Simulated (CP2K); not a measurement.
# CH4AlS (SMILES [CH3][Al][SH]) at USCS-MP2/ccGRB-D (core potential, ngrids 4)

Aim: the vertical doublet–quartet gap of CH4AlS at USCS-MP2/ccGRB-D (core potential, ngrids 4), from 2 runs. 

Program for the calculation: CP2K 2026.2.

1 further run of the same task is left out (set aside as unsound or not needed).

## 1. Starting point

CH4AlS has 7 atoms, charge 0, and is taken as a doublet. SMILES: `[CH3][Al][SH]`. The shape is that of a PBE0-D4/def2-TZVP optimisation. This is one conformer, not always the lowest.

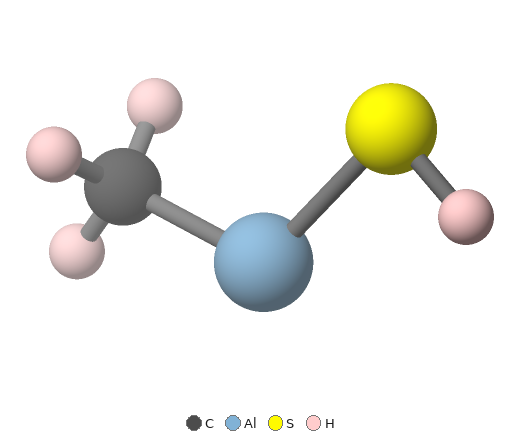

The structure, seen from a chosen angle (carbon dark grey, aluminium light blue, sulfur yellow, hydrogen pink).

## 2. The energy at USCS-MP2/ccGRB-D (core potential, ngrids 4)

qs.inp

```
&FORCE_EVAL
    METHOD QUICKSTEP
    &DFT
        BASIS_SET_FILE_NAME BASIS_ccGRB_UZH
        POTENTIAL_FILE_NAME POTENTIAL_UZH
        CHARGE 0
        MULTIPLICITY 2
        LSD T
        ! Quickstep
        &QS
            METHOD GPW
            EPS_DEFAULT 1.0E-10
        &END
        ! plane-wave cutoff in Ry
        &MGRID
            CUTOFF 320
            REL_CUTOFF 40
            NGRIDS 4
        &END
        ! isolated system
        &POISSON
            PERIODIC NONE
            POISSON_SOLVER WAVELET
        &END
        &SCF
            SCF_GUESS ATOMIC
            EPS_SCF 1.0E-06
            MAX_SCF 30
            &OT ON
                MINIMIZER DIIS
                PRECONDITIONER FULL_SINGLE_INVERSE
            &END
            &OUTER_SCF
                EPS_SCF 1.0E-06
                MAX_SCF 8
            &END
        &END
        ! exchange and correlation
        &XC
            &XC_FUNCTIONAL NONE
            &END
            &HF
                FRACTION 1
                &SCREENING
                    EPS_SCHWARZ 1.0E-09
                    SCREEN_ON_INITIAL_P F
                &END
                &INTERACTION_POTENTIAL
                    POTENTIAL_TYPE COULOMB
                &END
                &MEMORY
                    MAX_MEMORY 1050
                &END
            &END
            ! correlation from orbitals
            &WF_CORRELATION
                &MP2
                    METHOD DIRECT_CANONICAL
                &END
                SCALE_S 1.2
                SCALE_T 0.333333
                MEMORY 900
            &END
        &END
        ! extra output
        &PRINT
            &MOMENTS
                PERIODIC F
                REFERENCE COM
                MAX_MOMENT 1
            &END
            &MO_CUBES
                NLUMO 1
                NHOMO -1
                WRITE_CUBE F
            &END
            &HIRSHFELD OFF
            &END
        &END
    &END
    &SUBSYS
        ! vacuum box
        &CELL
            ABC [angstrom] 11.5 11.5 11.5
            PERIODIC NONE
        &END
        &COORD
            C     -1.011400     0.583000    -0.368800
            Al     0.014000    -0.910400     0.391000
            S      2.199200    -0.612300     0.442400
            H     -2.033800     0.306500    -0.631500
            H     -0.508000     0.962400    -1.263500
            H     -1.056800     1.397900     0.361400
            H      2.458000    -1.795100     1.023300
        &END
        &TOPOLOGY
            &CENTER_COORDINATES
            &END
        &END
        &KIND C
            BASIS_SET ccGRB-D-q4
            POTENTIAL GTH-PBE0-q4
        &END
        &KIND Al
            BASIS_SET ccGRB-D-q3
            POTENTIAL GTH-PBE0-q3
        &END
        &KIND S
            BASIS_SET ccGRB-D-q6
            POTENTIAL GTH-PBE0-q6
        &END
        &KIND H
            BASIS_SET ccGRB-D-q1
            POTENTIAL GTH-PBE0-q1
        &END
    &END
&END

&GLOBAL
    PROJECT_NAME qs
    RUN_TYPE ENERGY
    PRINT_LEVEL MEDIUM
&END
```

Started as:

```console
OMP_NUM_THREADS=1 cp2k.psmp -i qs.inp -o qs.out
```

The log of the run:

```text
CP2K| version string:                                       CP2K version 2026.2
[...]
 GLOBAL| Method name                                                        CP2K
[...]
 GLOBAL| Run type                                                         ENERGY
[...]
 DFT| Spin unrestricted (spin-polarized) Kohn-Sham calculation               UKS
 DFT| Multiplicity                                                             2
[...]
 DFT| Charge                                                                   0
[...]
 QS| Method:                                                                 GPW
[...]
 QS| Density cutoff [a.u.]:                                                160.0
[...]
 QS| Relative density cutoff [a.u.]:                                        20.0
[...]
                             - Atoms:                                          7
[...]
                             - Spherical basis functions:                     59
[...]
 Number of electrons:                                                          9
[...]
     1 OT DIIS     0.80E-01    3.6     0.10756096       -17.6803502608 -1.77E+01
[...]
    21 OT DIIS     0.80E-01    2.0     0.00000058       -19.7739300288 -7.54E-10
  *** SCF run converged in    21 steps ***
[...]
  Overlap energy of the core charge distribution:               0.00000111486099
  Self energy of the core charge distribution:                -48.33750048400323
  Core Hamiltonian energy:                                     12.50480479139100
  Hartree energy:                                              21.70894678173290
  Exchange-correlation energy:                                  0.00000000000000
  Hartree-Fock Exchange energy:                                -5.65018223282963
  Total energy:                                               -19.77393002884797
[...]
                     Mulliken Population Analysis
 #  Atom  Element  Kind  Atomic population (alpha,beta) Net charge  Spin moment
       1     C        1         2.177155     2.085730    -0.262884     0.091425
       2     Al       2         1.822711     0.967402     0.209887     0.855309
       3     S        3         3.146829     3.102363    -0.249192     0.044466
       4     H        4         0.463217     0.467293     0.069490    -0.004075
       5     H        4         0.466295     0.458698     0.075007     0.007596
       6     H        4         0.464422     0.461350     0.074228     0.003072
       7     H        4         0.459371     0.457164     0.083465     0.002206
 # Total charge and spin        9.000000     8.000000    -0.000000     1.000000
[...]
  Dipole moment [Debye]
    X= -0.1543452E+01 Y= -0.9032695E+00 Z=  0.2888883E+00  Total=      1.8115174
[...]
 HOMO - LUMO gap [eV] :   11.094483
[...]
 ENERGY| Total FORCE_EVAL ( QS ) energy [hartree]            -20.094193627746556
[...]
```

It took 1.9 min on 1 thread of Arm Neoverse N1, shared host; peak memory 0.71 GiB.

## 3. The quartet

mol.inp

```
&GLOBAL
  PROJECT mol
  RUN_TYPE ENERGY
  PRINT_LEVEL MEDIUM
&END
&FORCE_EVAL
  METHOD Quickstep
  &DFT
    BASIS_SET_FILE_NAME BASIS_ccGRB_UZH
    POTENTIAL_FILE_NAME POTENTIAL_UZH
    CHARGE 0
    MULTIPLICITY 4
    LSD T
    &QS
      METHOD GPW
      EPS_DEFAULT 1.0E-10
    &END
    &MGRID
      CUTOFF 320
      REL_CUTOFF 40
      NGRIDS 4
    &END
    # isolated system
    &POISSON
      PERIODIC NONE
      POISSON_SOLVER WAVELET
    &END
    &SCF
      SCF_GUESS ATOMIC
      EPS_SCF 1.0E-06
      MAX_SCF 40
      &OT ON
        MINIMIZER DIIS
        PRECONDITIONER FULL_ALL
      &END
      &OUTER_SCF
        EPS_SCF 1.0E-06
        MAX_SCF 5
      &END
    &END
    &XC
      &XC_FUNCTIONAL NONE
      &END
      # exact exchange
      &HF
        FRACTION 1
        &SCREENING
          EPS_SCHWARZ 1.0E-09
          SCREEN_ON_INITIAL_P F
        &END
        &INTERACTION_POTENTIAL
          POTENTIAL_TYPE COULOMB
        &END
        &MEMORY
          MAX_MEMORY 1050
        &END
      &END
      &WF_CORRELATION
        &MP2
          METHOD DIRECT_CANONICAL
        &END
        SCALE_S 1.2
        SCALE_T 0.333333
        MEMORY 900
      &END
    &END
    # extra output
    &PRINT
      &MOMENTS
        PERIODIC F
        REFERENCE COM
        MAX_MOMENT 1
      &END
      &MO_CUBES
        NLUMO 1
        NHOMO -1
        WRITE_CUBE F
      &END
      &HIRSHFELD OFF
      &END
    &END
  &END
  # structure
  &SUBSYS
    &CELL
      ABC [angstrom] 11.5 11.5 11.5
      PERIODIC NONE
    &END
    &COORD
      C     -1.011400     0.583000    -0.368800
      Al     0.014000    -0.910400     0.391000
      S      2.199200    -0.612300     0.442400
      H     -2.033800     0.306500    -0.631500
      H     -0.508000     0.962400    -1.263500
      H     -1.056800     1.397900     0.361400
      H      2.458000    -1.795100     1.023300
    &END
    &TOPOLOGY
      &CENTER_COORDINATES
      &END
    &END
    &KIND C
      BASIS_SET ccGRB-D-q4
      POTENTIAL GTH-PBE0-q4
    &END
    &KIND Al
      BASIS_SET ccGRB-D-q3
      POTENTIAL GTH-PBE0-q3
    &END
    &KIND S
      BASIS_SET ccGRB-D-q6
      POTENTIAL GTH-PBE0-q6
    &END
    &KIND H
      BASIS_SET ccGRB-D-q1
      POTENTIAL GTH-PBE0-q1
    &END
  &END
&END
```

Started as:

```console
OMP_NUM_THREADS=1 cp2k.psmp -i mol.inp > mol.out 2>&1
```

The log of the run:

```text
CP2K| version string:                                       CP2K version 2026.2
[...]
 GLOBAL| Method name                                                        CP2K
[...]
 GLOBAL| Run type                                                         ENERGY
[...]
 DFT| Spin unrestricted (spin-polarized) Kohn-Sham calculation               UKS
 DFT| Multiplicity                                                             4
[...]
 DFT| Charge                                                                   0
[...]
 QS| Method:                                                                 GPW
[...]
 QS| Density cutoff [a.u.]:                                                160.0
[...]
 QS| Relative density cutoff [a.u.]:                                        20.0
[...]
                             - Atoms:                                          7
[...]
                             - Spherical basis functions:                     59
[...]
 Number of electrons:                                                         10
[...]
     1 OT DIIS     0.15E+00    3.7     0.10193311       -17.4699163351 -1.75E+01
[...]
    12 OT DIIS     0.15E+00    1.9     0.00000071       -19.6273309466 -4.62E-10
  *** SCF run converged in    12 steps ***
[...]
  Overlap energy of the core charge distribution:               0.00000111486099
  Self energy of the core charge distribution:                -48.33750048400323
  Core Hamiltonian energy:                                     12.62367362484458
  Hartree energy:                                              21.74745264315270
  Exchange-correlation energy:                                  0.00000000000000
  Hartree-Fock Exchange energy:                                -5.66095784545560
  Total energy:                                               -19.62733094660057
[...]
                     Mulliken Population Analysis
 #  Atom  Element  Kind  Atomic population (alpha,beta) Net charge  Spin moment
       1     C        1         2.141629     2.118827    -0.260456     0.022801
       2     Al       2         2.679376     0.727027    -0.406402     1.952349
       3     S        3         3.370267     2.293147     0.336586     1.077120
       4     H        4         0.466024     0.468389     0.065586    -0.002365
       5     H        4         0.474500     0.467725     0.057776     0.006775
       6     H        4         0.467295     0.462693     0.070012     0.004602
       7     H        4         0.400910     0.462192     0.136898    -0.061282
 # Total charge and spin       10.000000     7.000000     0.000000     3.000000
[...]
  Dipole moment [Debye]
    X=  0.4660370E+01 Y= -0.7087102E-01 Z=  0.5274257E+00  Total=      4.6906559
[...]
 HOMO - LUMO gap [eV] :    8.963447
[...]
 ENERGY| Total FORCE_EVAL ( QS ) energy [hartree]            -19.920362934333735
[...]
```

Run time: 1.9 min. Hardware: 1 thread of Arm Neoverse N1, shared host; peak memory 0.71 GiB.

## 4. Outcome

Level: USCS-MP2/ccGRB-D (core potential, ngrids 4).

| quantity | value |
| --- | --- |
| doublet: total energy | -20.09419 Eh |
| doublet: dipole moment (of the density that the program reports) | 1.81 D |
| doublet: HOMO energy (Hartree–Fock orbitals) (highest over α and β) | -8.23 eV |
| doublet: LUMO energy (Hartree–Fock orbitals) (lowest over α and β) | 0.91 eV |
| doublet: correlation energy | -320.3 mEh |
| doublet: ⟨S²⟩ of the reference determinant | 0.755 |
| quartet: total energy | -19.92036 Eh |
| quartet: dipole moment (of the density that the program reports) | 4.69 D |
| quartet: HOMO energy (Hartree–Fock orbitals) (highest over α and β) | -5.22 eV |
| quartet: LUMO energy (Hartree–Fock orbitals) (lowest over α and β) | -1.83 eV |
| quartet: correlation energy | -293.0 mEh |
| quartet: ⟨S²⟩ of the reference determinant | 3.764 |
| vertical energy of the quartet above the doublet | 4.730 eV |

What this shows: At this shape the quartet lies 4.73 eV (109 kcal/mol) above the doublet.
